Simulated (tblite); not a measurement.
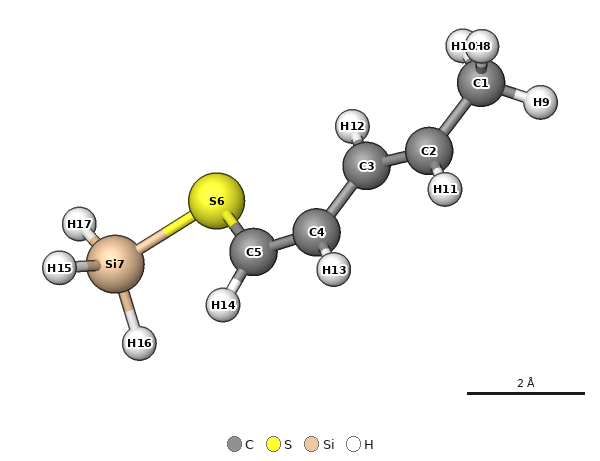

**Figure 1.** The starting structure (ball-and-stick view, seen at a tilt; atoms are numbered from 1 in the order of the input).

# C5H10SSi: geometry relaxation (part 1 of 3)

- system: C5H10SSi
- method: GFN2-xTB geometry optimisation, gas phase (tblite 0.8.0)

It belongs to a series of runs on one base structure; here: constitutional isomer.

**Log**
```
step      E/eV     max force
  0    -564.68570    1.454
  1    -564.74509    0.834
  2    -564.76476    0.356
  3    -564.77432    0.233
  4    -564.78034    0.211
  5    -564.78578    0.210
  6    -564.79176    0.193
  7    -564.79671    0.259
  8    -564.80111    0.226
  9    -564.80443    0.116
 10    -564.80676    0.120
 11    -564.80866    0.120
 12    -564.81067    0.134
 13    -564.81277    0.115
 14    -564.81437    0.101
 15    -564.81525    0.083
 16    -564.81584    0.066
 17    -564.81646    0.065
 18    -564.81715    0.063
 19    -564.81776    0.054
 20    -564.81822    0.044
 21    -564.81864    0.045
 22    -564.81915    0.062
 23    -564.81973    0.060
 24    -564.82023    0.052
 25    -564.82057    0.051
 26    -564.82084    0.044
 27    -564.82107    0.045
 28    -564.82128    0.042
 29    -564.82144    0.036
 30    -564.82157    0.030
 31    -564.82168    0.033
 32    -564.82175    0.028
 33    -564.82180    0.021
 34    -564.82184    0.018
 35    -564.82190    0.023
 36    -564.82197    0.022
 37    -564.82204    0.019
 38    -564.82209    0.014
 39    -564.82212    0.010
 40    -564.82213    0.011
 41    -564.82215    0.012
 42    -564.82217    0.009
```

**Trajectory as extended XYZ (Å, eV, eV/Å), 43 frames, from step=0 to step=42**
```
17
Properties=species:S:1:pos:R:3:forces:R:3 step=0 energy=-564.68570
C    -3.3329   -0.7649    1.1888   -0.2900   0.1080   0.0330
C    -2.3954   -0.6285    0.0343    1.1000   0.2270   0.6360
C    -1.0956   -0.2785    0.1855   -0.8440  -0.1590  -0.6420
C    -0.1989   -0.1476   -0.9487   -0.1950  -0.0780   0.8080
C     1.0971    0.1924   -0.9024   -0.2570  -0.1860  -1.4190
S     1.9793    0.5862    0.5226    0.4040   0.2000   0.8610
Si    3.9776    1.0501   -0.1372    0.5840   0.2220  -0.2220
H    -4.1790   -0.0743    1.0560    0.1240  -0.2730   0.0100
H    -3.7252   -1.7871    1.2386   -0.0190   0.1980  -0.0470
H    -2.8732   -0.5326    2.1541    0.1020  -0.0410  -0.3040
H    -2.8022   -0.8511   -0.9418    0.0260   0.0370   0.0000
H    -0.7180   -0.0657    1.1768    0.1110  -0.0040  -0.1410
H    -0.6321   -0.3746   -1.9070   -0.0320  -0.0080  -0.1960
H     1.6277    0.2298   -1.8649    0.0210   0.0750   0.6190
H     3.9115    2.1930   -1.0838   -0.0510  -0.3610   0.2770
H     4.5318   -0.1370   -0.8206   -0.1900   0.2380   0.1340
H     4.8205    1.4025    1.0397   -0.5950  -0.1960  -0.4080
17
Properties=species:S:1:pos:R:3:forces:R:3 step=1 energy=-564.74509
C    -3.3371   -0.7634    1.1893    0.0790   0.0420  -0.0250
C    -2.3797   -0.6253    0.0434   -0.7810  -0.2920   0.0060
C    -1.1076   -0.2808    0.1763    0.6980   0.3080   0.3120
C    -0.2016   -0.1488   -0.9372   -0.1170  -0.1340  -0.1270
C     1.0934    0.1897   -0.9227   -0.2480  -0.0370  -0.0060
S     1.9851    0.5891    0.5349    0.2100   0.0800   0.2210
Si    3.9860    1.0532   -0.1404    0.2870   0.1020  -0.1370
H    -4.1772   -0.0781    1.0562   -0.0080  -0.1250  -0.0410
H    -3.7254   -1.7843    1.2379   -0.0250   0.1310  -0.0640
H    -2.8718   -0.5332    2.1498    0.0810  -0.0210  -0.1910
H    -2.8019   -0.8506   -0.9418    0.1800   0.1090   0.3240
H    -0.7165   -0.0657    1.1748   -0.0020  -0.0540  -0.3800
H    -0.6326   -0.3748   -1.9098    0.0330   0.0350   0.0760
H     1.6280    0.2309   -1.8560    0.2460   0.0740   0.0480
H     3.9107    2.1878   -1.0798   -0.0470  -0.2310   0.1690
H     4.5291   -0.1336   -0.8187   -0.1360   0.1530   0.0780
H     4.8120    1.3997    1.0339   -0.4500  -0.1400  -0.2620
17
Properties=species:S:1:pos:R:3:forces:R:3 step=2 energy=-564.76476
C    -3.3371   -0.7624    1.1890    0.0320  -0.0200   0.0040
C    -2.3861   -0.6284    0.0459    0.1230  -0.0130   0.0680
C    -1.1014   -0.2772    0.1781   -0.2170   0.0100   0.0930
C    -0.2040   -0.1509   -0.9358   -0.0650  -0.1040  -0.2330
C     1.0890    0.1885   -0.9282   -0.0270   0.0520   0.3510
S     1.9895    0.5910    0.5412    0.1210   0.0290  -0.0440
Si    3.9921    1.0555   -0.1431    0.0570   0.0040  -0.1000
H    -4.1768   -0.0809    1.0557   -0.0730  -0.0570  -0.0380
H    -3.7259   -1.7817    1.2369   -0.0480   0.0740  -0.0440
H    -2.8703   -0.5336    2.1460    0.1050   0.0020  -0.1090
H    -2.7993   -0.8490   -0.9374    0.0970   0.0630   0.1810
H    -0.7160   -0.0665    1.1691    0.1080   0.0100  -0.1280
H    -0.6323   -0.3743   -1.9095   -0.0120   0.0160   0.0650
H     1.6314    0.2322   -1.8530    0.2570   0.0670  -0.0450
H     3.9099    2.1833   -1.0764   -0.0450  -0.1160   0.0710
H     4.5266   -0.1306   -0.8171   -0.0890   0.0750   0.0270
H     4.8036    1.3970    1.0287   -0.3240  -0.0900  -0.1180
17
Properties=species:S:1:pos:R:3:forces:R:3 step=3 energy=-564.77432
C    -3.3368   -0.7623    1.1891   -0.0020  -0.0110  -0.0130
C    -2.3857   -0.6297    0.0485    0.1050   0.0140   0.0820
C    -1.1033   -0.2757    0.1799   -0.1230  -0.0200  -0.1030
C    -0.2062   -0.1536   -0.9387    0.0210  -0.0260   0.0030
C     1.0867    0.1888   -0.9254    0.0840   0.0580   0.2100
S     1.9936    0.5923    0.5436    0.0650   0.0090  -0.1010
Si    3.9960    1.0566   -0.1461   -0.1060  -0.0650  -0.0840
H    -4.1778   -0.0832    1.0548   -0.0710  -0.0290  -0.0340
H    -3.7269   -1.7793    1.2357   -0.0560   0.0120  -0.0310
H    -2.8678   -0.5338    2.1424    0.1110   0.0160  -0.0330
H    -2.7966   -0.8472   -0.9325    0.0520   0.0320   0.0790
H    -0.7139   -0.0666    1.1645    0.1500   0.0420   0.0090
H    -0.6324   -0.3738   -1.9085   -0.0650  -0.0190  -0.0620
H     1.6372    0.2339   -1.8521    0.1400   0.0520   0.1070
H     3.9088    2.1792   -1.0737   -0.0450  -0.0110  -0.0180
H     4.5238   -0.1279   -0.8159   -0.0440  -0.0050  -0.0230
H     4.7942    1.3943    1.0243   -0.2150  -0.0470   0.0140
17
Properties=species:S:1:pos:R:3:forces:R:3 step=4 energy=-564.78034
C    -3.3367   -0.7622    1.1887   -0.0300   0.0030   0.0200
C    -2.3851   -0.6307    0.0520    0.0710   0.0280   0.0320
C    -1.1049   -0.2746    0.1789    0.0050  -0.0120  -0.0470
C    -0.2072   -0.1558   -0.9394    0.1080   0.0280   0.0200
C     1.0865    0.1899   -0.9210    0.0810   0.0300   0.0540
S     1.9979    0.5936    0.5439    0.0080  -0.0020  -0.0680
Si    3.9967    1.0561   -0.1499   -0.1820  -0.0860  -0.0630
H    -4.1798   -0.0854    1.0535   -0.0520  -0.0110  -0.0260
H    -3.7286   -1.7774    1.2342   -0.0530  -0.0300  -0.0170
H    -2.8639   -0.5336    2.1393    0.0870   0.0190   0.0060
H    -2.7937   -0.8454   -0.9276    0.0060   0.0030  -0.0090
H    -0.7096   -0.0659    1.1614    0.1360   0.0450   0.0170
H    -0.6338   -0.3740   -1.9094   -0.0440  -0.0210  -0.0650
H     1.6436    0.2361   -1.8486    0.0490   0.0380   0.2000
H     3.9071    2.1762   -1.0721   -0.0450   0.0640  -0.0860
H     4.5211   -0.1262   -0.8155   -0.0060  -0.0780  -0.0700
H     4.7835    1.3915    1.0216   -0.1390  -0.0180   0.1020
17
Properties=species:S:1:pos:R:3:forces:R:3 step=5 energy=-564.78578
C    -3.3371   -0.7621    1.1890   -0.0330   0.0070   0.0320
C    -2.3839   -0.6314    0.0554    0.0270   0.0350  -0.0100
C    -1.1055   -0.2735    0.1782    0.1380  -0.0010  -0.0190
C    -0.2058   -0.1573   -0.9406    0.0690   0.0460   0.0330
C     1.0874    0.1913   -0.9159    0.0670   0.0040  -0.0680
S     2.0018    0.5947    0.5431   -0.0610  -0.0110   0.0190
Si    3.9939    1.0542   -0.1545   -0.1660  -0.0640  -0.0390
H    -4.1825   -0.0878    1.0519   -0.0220   0.0040  -0.0110
H    -3.7313   -1.7763    1.2326   -0.0360  -0.0450   0.0000
H    -2.8588   -0.5331    2.1364    0.0440   0.0170   0.0310
H    -2.7909   -0.8436   -0.9233   -0.0250  -0.0190  -0.0750
H    -0.7032   -0.0645    1.1583    0.1130   0.0440   0.0200
H    -0.6356   -0.3744   -1.9110    0.0070  -0.0090  -0.0270
H     1.6503    0.2388   -1.8415    0.0040   0.0270   0.2080
H     3.9046    2.1747   -1.0724   -0.0440   0.0990  -0.1230
H     4.5185   -0.1263   -0.8167    0.0180  -0.1250  -0.1030
H     4.7709    1.3885    1.0211   -0.1010  -0.0070   0.1330
17
Properties=species:S:1:pos:R:3:forces:R:3 step=6 energy=-564.79176
C    -3.3381   -0.7619    1.1899   -0.0030   0.0060   0.0190
C    -2.3817   -0.6314    0.0591    0.0010   0.0410  -0.0550
C    -1.1035   -0.2722    0.1773    0.1850  -0.0020   0.0300
C    -0.2037   -0.1584   -0.9420    0.0650   0.0660   0.0240
C     1.0898    0.1932   -0.9106   -0.0360  -0.0380  -0.1230
S     2.0051    0.5957    0.5429   -0.1400  -0.0200   0.1320
Si    3.9879    1.0508   -0.1608   -0.0780  -0.0170  -0.0200
H    -4.1861   -0.0904    1.0498    0.0210   0.0170   0.0120
H    -3.7350   -1.7757    1.2306   -0.0020  -0.0390   0.0200
H    -2.8520   -0.5322    2.1336   -0.0220   0.0070   0.0450
H    -2.7880   -0.8419   -0.9195   -0.0360  -0.0300  -0.1050
H    -0.6934   -0.0620    1.1548    0.0780   0.0360   0.0100
H    -0.6373   -0.3749   -1.9129    0.0670   0.0060   0.0180
H     1.6589    0.2426   -1.8298    0.0040   0.0170   0.1190
H     3.9008    2.1747   -1.0751   -0.0420   0.0900  -0.1270
H     4.5157   -0.1288   -0.8200    0.0230  -0.1330  -0.1140
H     4.7536    1.3847    1.0228   -0.0870  -0.0080   0.1150
17
Properties=species:S:1:pos:R:3:forces:R:3 step=7 energy=-564.79671
C    -3.3387   -0.7617    1.1909    0.0390   0.0020  -0.0110
C    -2.3790   -0.6304    0.0613   -0.0030   0.0380  -0.0780
C    -1.0997   -0.2714    0.1770    0.1430  -0.0090   0.0520
C    -0.2005   -0.1582   -0.9433   -0.0560   0.0360   0.0040
C     1.0910    0.1942   -0.9069   -0.0060  -0.0300  -0.1000
S     2.0051    0.5962    0.5448   -0.1770  -0.0250   0.1880
Si    3.9813    1.0476   -0.1667    0.0110   0.0190  -0.0120
H    -4.1889   -0.0923    1.0482    0.0620   0.0230   0.0300
H    -3.7383   -1.7758    1.2294    0.0370  -0.0120   0.0320
H    -2.8465   -0.5313    2.1320   -0.0780  -0.0040   0.0440
H    -2.7861   -0.8409   -0.9180   -0.0190  -0.0250  -0.0870
H    -0.6833   -0.0591    1.1522    0.0450   0.0240   0.0030
H    -0.6376   -0.3752   -1.9141    0.1090   0.0190   0.0510
H     1.6670    0.2463   -1.8181    0.0210   0.0100   0.0090
H     3.8967    2.1762   -1.0798   -0.0390   0.0410  -0.0960
H     4.5136   -0.1333   -0.8251    0.0020  -0.0900  -0.0940
H     4.7368    1.3811    1.0263   -0.0890  -0.0170   0.0650
17
Properties=species:S:1:pos:R:3:forces:R:3 step=8 energy=-564.80111
C    -3.3384   -0.7616    1.1914    0.0710   0.0000  -0.0430
C    -2.3759   -0.6286    0.0618   -0.0020   0.0240  -0.0620
C    -1.0945   -0.2712    0.1774    0.0300  -0.0190   0.0540
C    -0.1991   -0.1574   -0.9443    0.0010   0.0380   0.0010
C     1.0928    0.1948   -0.9048   -0.0790  -0.0360  -0.0070
S     2.0016    0.5960    0.5497   -0.1500  -0.0220   0.1680
Si    3.9753    1.0449   -0.1722    0.0530   0.0290  -0.0020
H    -4.1902   -0.0934    1.0473    0.0920   0.0240   0.0390
H    -3.7404   -1.7761    1.2289    0.0730   0.0200   0.0340
H    -2.8432   -0.5305    2.1315   -0.1130  -0.0140   0.0330
H    -2.7847   -0.8405   -0.9183    0.0160  -0.0090  -0.0430
H    -0.6732   -0.0560    1.1503    0.0140   0.0090  -0.0010
H    -0.6357   -0.3752   -1.9144    0.1040   0.0180   0.0310
H     1.6747    0.2498   -1.8078    0.0530   0.0060  -0.1060
H     3.8923    2.1784   -1.0859   -0.0360  -0.0270  -0.0470
H     4.5117   -0.1390   -0.8314   -0.0350  -0.0170  -0.0550
H     4.7200    1.3777    1.0309   -0.0910  -0.0260   0.0080
17
Properties=species:S:1:pos:R:3:forces:R:3 step=9 energy=-564.80443
C    -3.3369   -0.7615    1.1909    0.0710   0.0010  -0.0470
C    -2.3733   -0.6266    0.0609    0.0110   0.0040  -0.0340
C    -1.0903   -0.2717    0.1784   -0.0470  -0.0130   0.0240
C    -0.1972   -0.1558   -0.9447   -0.0880  -0.0100  -0.0080
C     1.0925    0.1945   -0.9034    0.0600   0.0140   0.0380
S     1.9959    0.5954    0.5564   -0.0760  -0.0120   0.0870
Si    3.9713    1.0432   -0.1762    0.0240   0.0140   0.0110
H    -4.1894   -0.0937    1.0475    0.0990   0.0240   0.0340
H    -3.7405   -1.7761    1.2292    0.0930   0.0370   0.0240
H    -2.8431   -0.5302    2.1321   -0.1100  -0.0180   0.0210
H    -2.7834   -0.8405   -0.9198    0.0470   0.0090  -0.0020
H    -0.6654   -0.0534    1.1492   -0.0120  -0.0050  -0.0020
H    -0.6324   -0.3749   -1.9143    0.0840   0.0160   0.0120
H     1.6811    0.2525   -1.8021    0.0310   0.0000  -0.1100
H     3.8882    2.1797   -1.0916   -0.0360  -0.0810  -0.0040
H     4.5097   -0.1438   -0.8373   -0.0690   0.0490  -0.0160
H     4.7062    1.3748    1.0348   -0.0820  -0.0280  -0.0270
17
Properties=species:S:1:pos:R:3:forces:R:3 step=10 energy=-564.80676
C    -3.3346   -0.7614    1.1898    0.0480   0.0040  -0.0280
C    -2.3716   -0.6251    0.0595    0.0150  -0.0120   0.0050
C    -1.0880   -0.2722    0.1794   -0.0760   0.0000  -0.0090
C    -0.1977   -0.1547   -0.9448    0.0590   0.0100   0.0070
C     1.0939    0.1945   -0.9027   -0.0070   0.0060   0.0690
S     1.9904    0.5947    0.5625    0.0030  -0.0020  -0.0020
Si    3.9688    1.0423   -0.1784   -0.0370  -0.0100   0.0250
H    -4.1867   -0.0932    1.0484    0.0820   0.0280   0.0180
H    -3.7387   -1.7755    1.2300    0.0910   0.0300   0.0080
H    -2.8453   -0.5304    2.1330   -0.0770  -0.0140   0.0170
H    -2.7819   -0.8404   -0.9212    0.0590   0.0180   0.0130
H    -0.6606   -0.0518    1.1487   -0.0300  -0.0150   0.0010
H    -0.6285   -0.3744   -1.9141    0.0420   0.0060  -0.0320
H     1.6854    0.2541   -1.8001    0.0110  -0.0030  -0.0860
H     3.8849    2.1793   -1.0957   -0.0370  -0.1050   0.0190
H     4.5072   -0.1462   -0.8417   -0.0870   0.0820   0.0070
H     4.6960    1.3725    1.0372   -0.0620  -0.0240  -0.0320
17
Properties=species:S:1:pos:R:3:forces:R:3 step=11 energy=-564.80866
C    -3.3320   -0.7612    1.1885    0.0160   0.0080   0.0060
C    -2.3703   -0.6244    0.0585    0.0250  -0.0180   0.0220
C    -1.0871   -0.2725    0.1800   -0.0360   0.0200  -0.0390
C    -0.1967   -0.1535   -0.9444    0.0270  -0.0120  -0.0010
C     1.0943    0.1944   -0.9015    0.0730   0.0290   0.0350
S     1.9863    0.5941    0.5673    0.0560   0.0050  -0.0600
Si    3.9664    1.0416   -0.1794   -0.0940  -0.0290   0.0340
H    -4.1829   -0.0923    1.0494    0.0510   0.0340  -0.0030
H    -3.7354   -1.7746    1.2308    0.0720   0.0050  -0.0080
H    -2.8486   -0.5308    2.1342   -0.0290  -0.0050   0.0230
H    -2.7798   -0.8401   -0.9223    0.0540   0.0190   0.0100
H    -0.6581   -0.0510    1.1483   -0.0430  -0.0210   0.0040
H    -0.6247   -0.3739   -1.9145    0.0240   0.0050  -0.0350
H     1.6884    0.2552   -1.8003   -0.0350  -0.0080  -0.0080
H     3.8818    2.1770   -1.0983   -0.0390  -0.1000   0.0210
H     4.5037   -0.1464   -0.8447   -0.0880   0.0810   0.0130
H     4.6878    1.3704    1.0384   -0.0350  -0.0150  -0.0150
17
Properties=species:S:1:pos:R:3:forces:R:3 step=12 energy=-564.81067
C    -3.3291   -0.7608    1.1873   -0.0130   0.0120   0.0380
C    -2.3687   -0.6240    0.0579    0.0300  -0.0160   0.0300
C    -1.0865   -0.2722    0.1800    0.0260   0.0350  -0.0520
C    -0.1955   -0.1528   -0.9442    0.0780  -0.0040  -0.0020
C     1.0963    0.1950   -0.8998    0.0320   0.0180  -0.0050
S     1.9834    0.5937    0.5713    0.0760   0.0080  -0.0820
Si    3.9621    1.0403   -0.1798   -0.1220  -0.0340   0.0430
H    -4.1782   -0.0907    1.0504    0.0110   0.0400  -0.0240
H    -3.7307   -1.7736    1.2314    0.0410  -0.0270  -0.0220
H    -2.8525   -0.5313    2.1358    0.0260   0.0070   0.0340
H    -2.7764   -0.8393   -0.9230    0.0370   0.0130  -0.0020
H    -0.6562   -0.0506    1.1478   -0.0490  -0.0210   0.0060
H    -0.6202   -0.3732   -1.9155    0.0090   0.0030  -0.0360
H     1.6909    0.2561   -1.8004   -0.0580  -0.0100   0.0460
H     3.8778    2.1724   -1.1006   -0.0430  -0.0740   0.0110
H     4.4983   -0.1450   -0.8477   -0.0780   0.0540   0.0080
H     4.6781    1.3679    1.0392   -0.0040  -0.0030   0.0100
17
Properties=species:S:1:pos:R:3:forces:R:3 step=13 energy=-564.81277
C    -3.3260   -0.7600    1.1868   -0.0250   0.0140   0.0560
C    -2.3662   -0.6239    0.0579    0.0330  -0.0060   0.0230
C    -1.0850   -0.2711    0.1791    0.0810   0.0380  -0.0470
C    -0.1926   -0.1521   -0.9444    0.0480  -0.0100  -0.0130
C     1.0989    0.1959   -0.8975    0.0250   0.0120  -0.0490
S     1.9815    0.5934    0.5745    0.0530   0.0040  -0.0600
Si    3.9550    1.0382   -0.1798   -0.1020  -0.0210   0.0480
H    -4.1728   -0.0883    1.0508   -0.0240   0.0360  -0.0420
H    -3.7248   -1.7729    1.2315    0.0070  -0.0480  -0.0330
H    -2.8559   -0.5317    2.1380    0.0750   0.0180   0.0400
H    -2.7717   -0.8381   -0.9236    0.0150   0.0050  -0.0090
H    -0.6545   -0.0504    1.1470   -0.0470  -0.0170   0.0080
H    -0.6149   -0.3724   -1.9172    0.0070   0.0050  -0.0190
H     1.6933    0.2573   -1.7993   -0.0640  -0.0100   0.0740
H     3.8721    2.1659   -1.1031   -0.0480  -0.0370  -0.0050
H     4.4905   -0.1426   -0.8510   -0.0610   0.0110  -0.0040
H     4.6661    1.3647    1.0403    0.0260   0.0070   0.0320
17
Properties=species:S:1:pos:R:3:forces:R:3 step=14 energy=-564.81437
C    -3.3236   -0.7592    1.1873   -0.0140   0.0120   0.0460
C    -2.3632   -0.6238    0.0583    0.0250   0.0050   0.0140
C    -1.0825   -0.2695    0.1777    0.0810   0.0240  -0.0220
C    -0.1894   -0.1517   -0.9451    0.0260  -0.0070  -0.0170
C     1.1015    0.1970   -0.8959   -0.0120  -0.0010  -0.0570
S     1.9806    0.5932    0.5762   -0.0010  -0.0040  -0.0120
Si    3.9471    1.0361   -0.1792   -0.0380   0.0020   0.0420
H    -4.1689   -0.0857    1.0503   -0.0340   0.0180  -0.0450
H    -3.7198   -1.7731    1.2310   -0.0130  -0.0400  -0.0340
H    -2.8571   -0.5316    2.1406    0.0940   0.0220   0.0290
H    -2.7674   -0.8369   -0.9241    0.0010  -0.0010  -0.0010
H    -0.6535   -0.0505    1.1464   -0.0330  -0.0090   0.0100
H    -0.6103   -0.3716   -1.9189    0.0060   0.0050  -0.0090
H     1.6948    0.2582   -1.7970   -0.0340  -0.0060   0.0460
H     3.8663    2.1598   -1.1054   -0.0510  -0.0080  -0.0150
H     4.4827   -0.1406   -0.8541   -0.0460  -0.0230  -0.0110
H     4.6558    1.3620    1.0418    0.0410   0.0120   0.0360
```

Run time: the GFN2-xTB geometry optimisation behind this (17 atoms in its input) took 0.26 s of wall time on one thread of Arm Neoverse V2, with a peak memory of 0.18 GiB. The host was shared with other jobs.
